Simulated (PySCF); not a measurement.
# Mending a single-point calculation on AuH₃SO

System: AuH₃SO (Au(SH)(H2O)).
Method of run A: RKS TPSS, Au def2-SVP with ECP60, S def2-SVP, H def2-SVP, O def2-SVP; non-relativistic Hamiltonian with a scalar-relativistic core potential; density fitting (PySCF 2.14.0).

The run did not end well. Text and figures count atoms from 1; the logs count them from 0 in places.

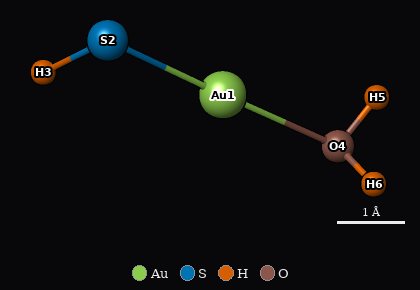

**Figure 1.** The structure as given in the input (ball-and-stick view, seen at a tilt; atoms are numbered from 1 in the order of the input). Sticks mark near contacts.

### The input, run A
```python
mol = gto.M(atom='''
Au     0.00000     0.14078    -0.10086
S      0.00000    -0.08156     2.15402
H      0.00000     1.25141     2.42748
O      0.00000     0.29695    -2.31345
H      0.77692    -0.16964    -2.67795
H     -0.77692    -0.16964    -2.67795''',
    basis={'Au': 'def2-SVP', 'S': 'def2-SVP', 'H': 'def2-SVP', 'O': 'def2-SVP'},
    ecp={'Au': 'def2-SVP'},
    charge=0, spin=0)
mf = dft.RKS(mol, xc='TPSS')
mf.grids.atom_grid = (50, 194)  # f atoms: at least (60, 302), unpruned
mf = mf.density_fit()  # Au def2-universal-JKFIT, S def2-universal-JKFIT, H def2-universal-JKFIT, O def2-universal-JKFIT
mf.conv_tol = 1e-08; mf.max_cycle = 8
mf.kernel(dm0)
```

The script is an equivalent of the set-up of the self-consistent field. The run itself was carried out by a driver, which started from the orbitals of the step before it where there was one and computed the further properties.

Launched with:
```bash
OMP_NUM_THREADS=2 python <driver script>
```

Hardware: 2 threads of Arm Neoverse V1, 24 GiB of memory available, shared host.

### Output (run A)
```
init E= -620.783286831121
  HOMO = -0.130071534218053  LUMO = -0.0496702280768585  gap/eV = 2.18783
cycle= 1 E= -610.292570586261  delta_E= 10.5  |g|= 1.44  |ddm|= 3.62
  HOMO = -0.0481822651652893  LUMO = -0.0463858355981666  gap/eV = 0.04888
cycle= 2 E= -606.222005692614  delta_E= 4.07  |g|=  3.7  |ddm|= 6.29
  HOMO = -0.276642614777178  LUMO = -0.135331937295746  gap/eV = 3.84526
cycle= 3 E= -610.664965606605  delta_E= -4.44  |g|= 0.709  |ddm|= 5.33
  HOMO = -0.138828073091678  LUMO = -0.0594538182551241  gap/eV = 2.15988
cycle= 4 E= -610.774363285356  delta_E= -0.109  |g|= 0.325  |ddm|= 1.37
  HOMO = -0.182550355094861  LUMO = -0.0644757178697  gap/eV = 3.21297
cycle= 5 E= -610.802000836782  delta_E= -0.0276  |g|= 0.0983  |ddm|= 0.525
  HOMO = -0.176828979779659  LUMO = -0.0674918251668983  gap/eV = 2.97522
cycle= 6 E= -610.803867960458  delta_E= -0.00187  |g|= 0.0318  |ddm|= 0.096
  HOMO = -0.175745781422734  LUMO = -0.0668992106803886  gap/eV = 2.96187
cycle= 7 E= -610.804052288693  delta_E= -0.000184  |g|= 0.0104  |ddm|= 0.0286
  HOMO = -0.174868927170622  LUMO = -0.0671546437169143  gap/eV = 2.93105
cycle= 8 E= -610.804076291716  delta_E= -2.4e-05  |g|= 0.00253  |ddm|= 0.0162
SCF not converged.
```

> What went wrong, and how is the input to be mended?

Some settings of this run were drawn to be unusual or wrong. The run did not converge. Its last values aren't those of a finished run. The SCF reached its limit of 8 cycles. Likely cause: The residual was still falling when the limit of 8 iterations cut the run off.

A run of the same system that converges differs from this input as follows (lines with − go, lines with + come):
```diff
-mf.grids.atom_grid = (50, 194)  # f atoms: at least (60, 302), unpruned
+mf.grids.atom_grid = (75, 302)  # f atoms: at least (60, 302), unpruned
-mf.conv_tol = 1e-08; mf.max_cycle = 8
+mf.conv_tol = 1e-09; mf.max_cycle = 55
```

### Output (run B)
```
init E= -610.804841734895
  HOMO = -0.175155041880951  LUMO = -0.0671297757435163  gap/eV = 2.93952
cycle= 1 E= -610.804842073384  delta_E= -3.38e-07  |g|= 0.000165  |ddm|= 0.00272
  HOMO = -0.175198393436997  LUMO = -0.0671532840282208  gap/eV = 2.94006
cycle= 2 E= -610.804842065471  delta_E= 7.91e-09  |g|= 0.000257  |ddm|= 0.000478
  HOMO = -0.17517782228739  LUMO = -0.0671400135190727  gap/eV = 2.93986
cycle= 3 E= -610.804842079783  delta_E= -1.43e-08  |g|= 2.82e-05  |ddm|= 0.000266
  HOMO = -0.175174279506448  LUMO = -0.067140552464261  gap/eV = 2.93975
cycle= 4 E= -610.804842080001  delta_E= -2.18e-10  |g|= 1.11e-05  |ddm|= 5.87e-05
  HOMO = -0.175176478782139  LUMO = -0.0671393224586621  gap/eV = 2.93984
Extra cycle  E= -610.804842079861  delta_E= 1.4e-10  |g|= 2.5e-05  |ddm|= 4.98e-05
converged SCF energy = -610.804842079861
```

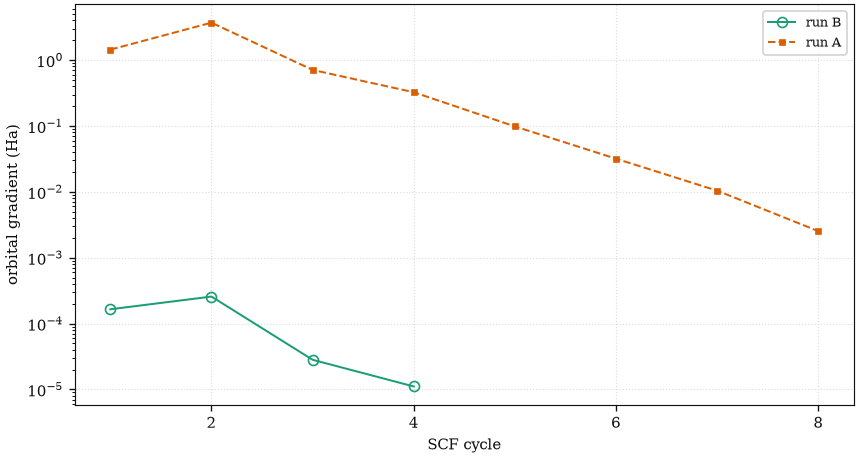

**Figure 2.** Convergence of the two runs: orbital gradient against the SCF cycle. Run B takes 4 cycles in all, and run A stops after 8.

### The two runs side by side

| quantity | run A | run B |
| --- | --- | --- |
| outcome | not converged | converged |
| total energy (hartree) | – | −610.804842 |
| HOMO (eV) | – | −4.77 |
| LUMO (eV) | – | −1.83 |
| dipole moment (D) | – | 6.11 |
| largest force (eV/Å) | – | 0.018 |
| basis functions | – | 79 |
| wall time (shared host) | 1.6 s | 14 s |
